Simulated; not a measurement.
Sn4O11: geometry relaxation (part 3 of 6)

The same run, continued: Sn4O11 (slab, 30 atoms in the cell); DFT PBE+D3(BJ), scalar-relativistic, plane waves, PAW, no spin polarisation; cutoff 420 eV, 3×2×1 k-mesh, Gaussian smearing of 0.05 eV. The structure derives from an entry of the Crystallography Open Database. The input holds or restrains some coordinates. It belongs to a series of runs on one base structure; here: 2 O3 a cell, upright, over a top Sn site.

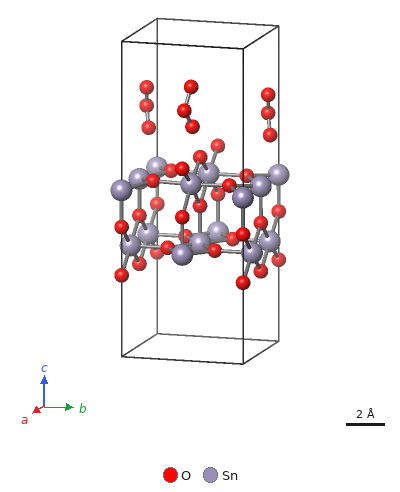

Figure 1. The geometry at step 2 of the log (ball-and-stick view of the cell of the calculation, with the vacuum cut short, seen slightly off an axis).

### Output, continued
```
  k-point 0: bands = ["-29.5987", "-29.3347", "-24.0236", "-23.9806", "-23.6965", "-23.6547", "-23.5378", "-23.3340", "-23.3329", "-23.3226", "-23.3131", "-23.3104", "-23.2647", "-23.2263", "-23.1293", "-23.0022", "-22.9676", "-22.9544", "-22.9262", "-22.7889", "-22.7758", "-22.7329", "-22.7185", "-22.7103", "-22.6628", "-22.6348", "-22.6085", "-22.5896", "-22.4515", "-22.3051", "-22.1134", "-22.0774", "-22.0772", "-22.0396", "-22.0159", "-22.0112", "-22.0072", "-21.9928", "-21.9867", "-21.9734", "-21.9348", "-21.8987", "-21.8780", "-21.8123", "-21.0296", "-20.1061", "-20.0931", "-19.9642", "-19.7354", "-19.6639", "-19.4373", "-19.2651", "-19.0102", "-18.7783", "-18.4965", "-18.2956", "-18.0953", "-17.4763", "-17.0955", "-16.6479", "-15.6046", "-14.7796", "-10.8471", "-10.3337", "-10.0966", "-9.9851", "-9.9400", "-9.8892", "-9.8412", "-9.7959", "-9.5473", "-9.4468", "-9.3953", "-8.5281", "-7.6449", "-7.4818", "-7.0325", "-6.8922", "-6.5902", "-6.4379", "-6.3025", "-6.1432", "-6.1061", "-5.9226", "-5.8836", "-5.7311", "-5.5061", "-5.3239", "-5.2505", "-5.2082", "-5.1921", "-4.9951", "-4.9004", "-4.8777", "-4.7163", "-4.5021", "-4.3979", "-4.3517", "-4.2685", "-4.2397", "-4.1354", "-4.0890", "-4.0108", "-3.9506", "-3.9421", "-3.7691", "-3.7408", "-3.6969", "-3.6091", "-3.3809", "-3.3162", "-3.2420", "-3.1610", "-2.9668", "-2.8180", "-2.6886", "-2.6280", "-2.4144", "-2.3290", "-2.2463", "-1.9626", "-1.8974", "-1.6342", "-1.4321", "-1.1314", "-0.2138", "0.2372", "1.9170", "2.0149", "2.3122", "2.6692", "2.9423", "3.3812", "3.5858", "3.8123", "3.9444", "4.0615", "4.2073", "4.4137", "4.4361", "4.5870", "4.7792", "4.9131", "5.3087", "5.6026", "5.9272", "6.1541", "6.5423", "6.5814", "6.6599", "6.7869", "7.0344"]
  k-point 1: bands = ["-29.5970", "-29.3365", "-24.0870", "-23.9373", "-23.7209", "-23.6621", "-23.5382", "-23.3330", "-23.3322", "-23.3227", "-23.3143", "-23.3052", "-23.2642", "-23.2263", "-23.1297", "-22.9990", "-22.9631", "-22.9576", "-22.9260", "-22.7823", "-22.7756", "-22.7300", "-22.7284", "-22.7177", "-22.6994", "-22.6410", "-22.6169", "-22.3470", "-22.3164", "-22.2652", "-22.1297", "-22.0780", "-22.0769", "-22.0382", "-22.0154", "-22.0112", "-22.0071", "-21.9924", "-21.9864", "-21.9733", "-21.9366", "-21.9003", "-21.8741", "-21.8086", "-20.8119", "-20.7398", "-20.4487", "-20.0911", "-19.9559", "-19.9055", "-19.2748", "-19.0259", "-18.8322", "-18.5883", "-18.4519", "-18.0632", "-17.9904", "-17.4246", "-17.0913", "-16.6476", "-15.5949", "-14.7952", "-10.8323", "-10.2898", "-10.0702", "-9.9161", "-9.8460", "-9.8359", "-9.6162", "-9.5526", "-9.3826", "-9.0979", "-9.0892", "-8.7719", "-8.0854", "-7.7677", "-7.7183", "-7.6823", "-7.4935", "-7.1931", "-6.1611", "-6.1128", "-6.0871", "-6.0512", "-5.8599", "-5.8261", "-5.8107", "-5.7137", "-5.1884", "-4.9812", "-4.8181", "-4.8112", "-4.7914", "-4.6758", "-4.5457", "-4.5150", "-4.3866", "-4.2507", "-4.2287", "-4.1413", "-4.0208", "-4.0131", "-3.8620", "-3.7814", "-3.7504", "-3.6469", "-3.6103", "-3.5394", "-3.4182", "-3.3498", "-3.2893", "-3.2883", "-2.9272", "-2.8331", "-2.7925", "-2.7009", "-2.5938", "-2.4065", "-2.3947", "-2.2146", "-2.1891", "-1.9369", "-1.6306", "-1.1620", "-0.7822", "0.1923", "0.3144", "1.6622", "1.7527", "2.2685", "2.9004", "3.5176", "3.6083", "3.7520", "3.8859", "4.1180", "4.1275", "4.4474", "4.5858", "4.5998", "4.6130", "4.7181", "4.9531", "5.0309", "5.2184", "5.5637", "5.6619", "5.8112", "5.9541", "6.0420", "6.6092", "6.6403"]
  k-point 2: bands = ["-29.5987", "-29.3346", "-23.8810", "-23.8609", "-23.6319", "-23.6132", "-23.5418", "-23.5172", "-23.3446", "-23.3125", "-23.3061", "-23.3034", "-23.2657", "-23.2433", "-23.2047", "-23.1410", "-22.9719", "-22.9546", "-22.9417", "-22.7940", "-22.7751", "-22.7414", "-22.7130", "-22.6550", "-22.6329", "-22.5937", "-22.5870", "-22.5182", "-22.4673", "-22.3021", "-22.2507", "-22.2094", "-22.0641", "-22.0287", "-22.0175", "-22.0136", "-21.9998", "-21.9859", "-21.9774", "-21.9677", "-21.9573", "-21.9509", "-21.9226", "-21.8848", "-20.8593", "-20.3933", "-20.0235", "-19.8761", "-19.7504", "-19.3234", "-19.2988", "-19.1505", "-19.0956", "-18.7383", "-18.6223", "-18.4454", "-17.9690", "-17.3453", "-17.2913", "-16.8854", "-15.6042", "-14.7793", "-10.8294", "-10.3070", "-10.0842", "-10.0344", "-9.9554", "-9.8443", "-9.8095", "-9.5627", "-9.5109", "-9.2837", "-8.8713", "-8.3226", "-8.2056", "-6.9233", "-6.9147", "-6.7484", "-6.4870", "-6.3770", "-6.2723", "-6.1194", "-6.0464", "-5.9387", "-5.8962", "-5.7945", "-5.6608", "-5.6411", "-5.4720", "-5.3351", "-5.2829", "-5.2028", "-5.0905", "-5.0642", "-4.9344", "-4.8961", "-4.6617", "-4.6168", "-4.5176", "-4.4636", "-4.2221", "-4.0570", "-3.9948", "-3.9188", "-3.8595", "-3.7450", "-3.6735", "-3.6474", "-3.5399", "-3.4714", "-3.3398", "-3.2489", "-3.1677", "-3.0727", "-2.8292", "-2.7602", "-2.5602", "-2.5137", "-2.3767", "-2.1640", "-1.9261", "-1.8902", "-1.6249", "-1.1654", "-0.7027", "0.0476", "0.4019", "1.7158", "2.3980", "2.5377", "2.7148", "2.9096", "3.2030", "4.1586", "4.1984", "4.3980", "4.4622", "4.5082", "4.7462", "4.9341", "4.9856", "5.2682", "5.3610", "5.5890", "5.6860", "5.7959", "6.0325", "6.0715", "6.2258", "6.2884", "6.3416", "6.5566"]
  k-point 3: bands = ["-29.5970", "-29.3365", "-23.9421", "-23.8230", "-23.6163", "-23.5958", "-23.5817", "-23.5746", "-23.3276", "-23.3120", "-23.3062", "-23.3033", "-23.2656", "-23.2434", "-23.2029", "-23.1975", "-22.9642", "-22.9501", "-22.9390", "-22.7848", "-22.7756", "-22.7374", "-22.6517", "-22.6377", "-22.5805", "-22.5661", "-22.5434", "-22.4171", "-22.3391", "-22.3314", "-22.2668", "-22.2131", "-22.0641", "-22.0283", "-22.0135", "-22.0124", "-21.9991", "-21.9862", "-21.9774", "-21.9670", "-21.9572", "-21.9508", "-21.9229", "-21.8848", "-20.6552", "-20.6002", "-20.5165", "-20.2308", "-19.7894", "-19.6444", "-19.4492", "-19.1982", "-18.7073", "-18.5066", "-18.4353", "-18.1908", "-17.8555", "-17.2812", "-17.2559", "-16.8645", "-15.5935", "-14.7952", "-10.8004", "-10.2637", "-10.0659", "-9.8563", "-9.8377", "-9.6433", "-9.5939", "-9.4632", "-9.3937", "-9.0845", "-8.6682", "-8.4459", "-7.9748", "-7.9101", "-7.8896", "-7.5809", "-6.9762", "-6.9590", "-6.7456", "-6.7003", "-6.3887", "-6.1809", "-6.1603", "-5.8871", "-5.5828", "-5.5425", "-5.4339", "-5.3898", "-4.9884", "-4.8685", "-4.7031", "-4.5981", "-4.4933", "-4.4128", "-4.3680", "-4.3175", "-4.1975", "-4.1488", "-4.0976", "-4.0514", "-3.9411", "-3.8321", "-3.6842", "-3.6418", "-3.6035", "-3.5197", "-3.4752", "-3.4491", "-3.2903", "-3.2706", "-3.2031", "-2.9881", "-2.7908", "-2.7310", "-2.6550", "-2.4891", "-2.3399", "-2.2779", "-2.0683", "-1.9757", "-1.6285", "-1.1545", "-0.5085", "0.0342", "0.6475", "1.8377", "2.2734", "2.5409", "2.9575", "3.2251", "3.5868", "4.0799", "4.1779", "4.4187", "4.6153", "4.7376", "4.8857", "5.0931", "5.1138", "5.3184", "5.4160", "5.5405", "5.6780", "5.8643", "5.9442", "6.0055", "6.0513", "6.1380", "6.2170", "6.2860"]
--- Relaxed structure (37 steps of the walk, 37 accepted, 0 SCFs on fresh bases) ---
  F+E_penalty+E_count = -60657.21301089 eV   max|allowed force component| = 2.263e-2 eV/Å
  atoms:
    - { symbol: O, position: [0.0, 0.0, 0.30459618939999994] }
    - { symbol: O, position: [0.49999999999999994, 0.0, 0.30459618939999994] }
    - { symbol: Sn, position: [0.0, 0.5, 0.35461367409999994] }
    - { symbol: Sn, position: [0.49999999999999994, 0.5, 0.35461367409999994] }
    - { symbol: Sn, position: [0.24999999999999997, 0.0, 0.35461367409999994] }
    - { symbol: Sn, position: [0.7499999999999999, 0.0, 0.35461367409999994] }
    - { symbol: O, position: [0.24999999999999997, 0.30621056379999995, 0.35461367409999994] }
    - { symbol: O, position: [0.7499999999999999, 0.30621056379999995, 0.35461367409999994] }
    - { symbol: O, position: [0.24999999999999997, 0.6937894362, 0.35461367409999994] }
    - { symbol: O, position: [0.7499999999999999, 0.6937894362, 0.35461367409999994] }
    - { symbol: O, position: [0.0, 0.0, 0.40463115879999995] }
    - { symbol: O, position: [0.49999999999999994, 0.0, 0.40463115879999995] }
    - { symbol: O, position: [-0.0006150638296356238, 0.49690232817997326, 0.433826903813589] }
    - { symbol: O, position: [0.5006612231860533, 0.4950576370160761, 0.43256603161875545] }
    - { symbol: Sn, position: [-5.6116392149110936e-5, -0.004078888212358118, 0.48332879664630013] }
    - { symbol: Sn, position: [0.4997203872807157, 0.00033811194029321746, 0.4801958708138241] }
    - { symbol: Sn, position: [0.25396600754784265, 0.49830470260912013, 0.4876726659135271] }
    - { symbol: Sn, position: [0.7459734500575094, 0.4979542351026102, 0.48840723018389687] }
    - { symbol: O, position: [0.25472884230273307, 0.8091358990782034, 0.4860610953495144] }
    - { symbol: O, position: [0.7453657131254001, 0.810058984180323, 0.488033163224633] }
    - { symbol: O, position: [0.25138907046104186, 0.18653492552591144, 0.4897243206155418] }
    - { symbol: O, position: [0.7481624631847511, 0.18635844349246772, 0.4900505883897071] }
    - { symbol: O, position: [0.0006450186410926923, 0.5107396856512375, 0.5339109864633551] }
    - { symbol: O, position: [0.4988561213068899, 0.4988540133491936, 0.5346960180912329] }
    - { symbol: O, position: [1.2193280616938622, 0.6038506157832086, 0.6441256916768747] }
    - { symbol: O, position: [1.1576548878754602, 0.4235533015954426, 0.6340917084755662] }
    - { symbol: O, position: [0.9800447156426271, 0.4011988180319973, 0.6151542413601266] }
    - { symbol: O, position: [0.9527414315063791, 0.8228345724961548, 0.6366885567945625] }
    - { symbol: O, position: [0.9083767837697586, 0.854610855054464, 0.5915940417273083] }
    - { symbol: O, position: [1.0351942473359794, 0.9923415549234978, 0.5683470171931568] }
```

### Trajectory as extended XYZ (Å, eV, eV/Å), 28 of the 37 frames kept, from step=1 to step=37
```
30
Lattice="6.4601 0.0000 0.0000 0.0000 6.7789 0.0000 0.0000 0.0000 26.2643" Properties=species:S:1:pos:R:3:forces:R:3 step=1 energy=-60655.53047
O     0.0000    0.0000    8.0000    0.0015   0.0007   1.1958
O     3.2300    0.0000    8.0000   -0.0020  -0.0016   1.1956
Sn    0.0000    3.3894    9.3137   -0.0040  -0.0007   2.4286
Sn    3.2300    3.3894    9.3137    0.0029   0.0003   2.4304
Sn    1.6150    0.0000    9.3137    0.0013  -0.0009  -3.2229
Sn    4.8451    0.0000    9.3137   -0.0016   0.0007  -3.2288
O     1.6150    2.0758    9.3137    0.0012   1.1438  -0.7343
O     4.8451    2.0758    9.3137   -0.0036   1.1404  -0.7367
O     1.6150    4.7031    9.3137    0.0004  -1.1444  -0.7355
O     4.8451    4.7031    9.3137   -0.0025  -1.1399  -0.7362
O     0.0000    0.0000   10.6273   -0.0080  -0.0027   1.0793
O     3.2300    0.0000   10.6273    0.0134   0.0060   1.0817
O     0.0000    3.3894   11.3759   -0.0502   0.0031   0.0465
O     3.2300    3.3894   11.3759    0.0355  -0.0059   0.0459
Sn    0.0000    0.0000   12.6340    0.0922  -0.0062   0.0159
Sn    3.2300    0.0000   12.6340    0.0199   0.0029  -0.0491
Sn    1.6150    3.3894   12.8625    0.0549  -0.0085  -0.2062
Sn    4.8451    3.3894   12.8625   -0.0158  -0.0135  -0.2747
O     1.6150    5.5190   12.9020    0.1340  -0.4426  -0.7274
O     4.8451    5.5190   12.9020    0.0130  -0.0077   0.0404
O     1.6150    1.2598   12.9020   -0.0041   0.3378  -0.5502
O     4.8451    1.2598   12.9020    0.0198   0.0057   0.0324
O     0.0000    3.3894   14.0451    0.5470   0.0242  -0.4648
O     3.2300    3.3894   14.0451   -0.2789   0.0161  -0.3466
O     4.8757    3.3835   18.0726    0.5741  -0.0202  -1.8763
O     5.4943    3.2632   16.8674    0.3019  -0.2304   2.2947
O     4.8451    3.3894   15.8251   -1.1632   0.2627   0.7434
O     8.0497    6.7608   17.2226   -0.4678  -0.6564  -2.2575
O     7.5355    6.3965   16.0174   -0.4777   0.1082   3.7309
O     8.0751    6.7789   14.9751    0.6674   0.6292  -0.2167
30
Lattice="6.4601 0.0000 0.0000 0.0000 6.7789 0.0000 0.0000 0.0000 26.2643" Properties=species:S:1:pos:R:3:forces:R:3 step=2 energy=-60656.09708
O     0.0000    0.0000    8.0000    0.0065   0.0003   1.1698
O     3.2300    0.0000    8.0000   -0.0102  -0.0019   1.1689
Sn    0.0000    3.3894    9.3137   -0.0399  -0.0026   2.2760
Sn    3.2300    3.3894    9.3137    0.0451  -0.0019   2.2556
Sn    1.6150    0.0000    9.3137   -0.0010  -0.0031  -3.1577
Sn    4.8451    0.0000    9.3137   -0.0036   0.0035  -3.1829
O     1.6150    2.0758    9.3137    0.0078   1.1500  -0.7287
O     4.8451    2.0758    9.3137    0.0025   1.1284  -0.7630
O     1.6150    4.7031    9.3137    0.0088  -1.1531  -0.7302
O     4.8451    4.7031    9.3137    0.0013  -1.1275  -0.7577
O     0.0000    0.0000   10.6273   -0.0627   0.0001   0.8921
O     3.2300    0.0000   10.6273    0.1221   0.0125   0.8656
O    -0.0053    3.3887   11.3645   -0.0050  -0.0064  -0.1255
O     3.2481    3.3869   11.3637   -0.0129  -0.0165  -0.1005
Sn    0.0127   -0.0055   12.6271    0.0862  -0.0306   0.2003
Sn    3.2404   -0.0004   12.6252    0.0215  -0.0040   0.0554
Sn    1.6262    3.3844   12.8071   -0.0138  -0.0025  -0.0510
Sn    4.8530    3.3874   12.8408    0.0693  -0.0183   0.0975
O     1.6316    5.4969   12.8077    0.0394   0.1418  -0.2057
O     4.8542    5.5176   12.9024    0.0094  -0.0161   0.0096
O     1.6236    1.2696   12.8311    0.0578  -0.0972  -0.2010
O     4.8572    1.2567   12.9021   -0.0070   0.0267   0.0101
O     0.0302    3.3932   13.9983    0.0529   0.0103  -0.0043
O     3.2214    3.3908   14.0014    0.0303  -0.0145  -0.0270
O     4.9231    3.4085   18.1572    0.7795  -0.2182  -1.2688
O     5.4759    3.1974   16.9587   -0.5183   0.0633   1.7807
O     4.7618    3.4319   15.9636   -0.3905   0.1852   0.0599
O     8.1182    6.7007   17.2945   -1.1500  -0.5068  -1.8711
O     7.4337    6.4864   16.1567    0.9338   0.3914   2.8449
O     8.0163    6.7780   15.0853   -0.0622   0.1061  -0.5084
30
Lattice="6.4601 0.0000 0.0000 0.0000 6.7789 0.0000 0.0000 0.0000 26.2643" Properties=species:S:1:pos:R:3:forces:R:3 step=4 energy=-60656.46935
O     0.0000    0.0000    8.0000    0.0053  -0.0010   1.1316
O     3.2300    0.0000    8.0000   -0.0127  -0.0018   1.1332
Sn    0.0000    3.3894    9.3137   -0.0343  -0.0088   2.3270
Sn    3.2300    3.3894    9.3137    0.0493  -0.0090   2.3249
Sn    1.6150    0.0000    9.3137   -0.0143  -0.0002  -3.0515
Sn    4.8451    0.0000    9.3137    0.0048   0.0062  -3.0872
O     1.6150    2.0758    9.3137    0.0146   1.1501  -0.7500
O     4.8451    2.0758    9.3137    0.0133   1.1308  -0.7827
O     1.6150    4.7031    9.3137    0.0176  -1.1536  -0.7437
O     4.8451    4.7031    9.3137    0.0096  -1.1307  -0.7696
O     0.0000    0.0000   10.6273   -0.0595   0.0008   0.9672
O     3.2300    0.0000   10.6273    0.1845   0.0104   0.8344
O     0.0037    3.3856   11.3650   -0.0148  -0.0065  -0.0144
O     3.2573    3.3811   11.3654   -0.0233  -0.0029  -0.0287
Sn    0.0243   -0.0083   12.6372    0.0677  -0.0237   0.2350
Sn    3.2567   -0.0013   12.6265   -0.0357  -0.0071   0.0121
Sn    1.6381    3.3831   12.8136    0.0263   0.0008  -0.0294
Sn    4.8668    3.3850   12.8542    0.0050  -0.0079   0.0629
O     1.6481    5.4996   12.7890    0.0009   0.0995   0.0140
O     4.8659    5.5137   12.9045   -0.0148   0.0007  -0.0096
O     1.6402    1.2644   12.8190    0.0258  -0.0701  -0.0044
O     4.8693    1.2564   12.9080   -0.0080   0.0109   0.0005
O     0.0430    3.3977   14.0123   -0.0566  -0.0129   0.1004
O     3.2347    3.3882   14.0155    0.0286  -0.0163  -0.0186
O     4.9724    3.4698   18.3769    0.5998  -0.5073  -1.0063
O     5.3350    3.0940   17.1648   -0.8532   0.6609   1.1427
O     4.6398    3.5569   16.2123    0.2596  -0.1234   0.0442
O     7.9940    6.6333   17.3536   -1.2621  -0.1139  -1.4177
O     7.1421    6.5834   16.3456    1.1368   0.0707   1.7880
O     7.6386    6.7298   15.1828   -0.0650   0.0542  -0.4021
```

The PBE+D3(BJ) relaxation behind this (30 atoms in its input) took 19 min on 4 threads of Intel Xeon Platinum 8488C (Sapphire Rapids), with a peak memory of 2.9 GiB. Launch command: `dft run input.yaml --threads 4 --pin off --max-ram 10240MiB --backend cpu --events-out ev --progress --plain --runs-dir out`. The host was shared, so the time is rough. The program was a development build.
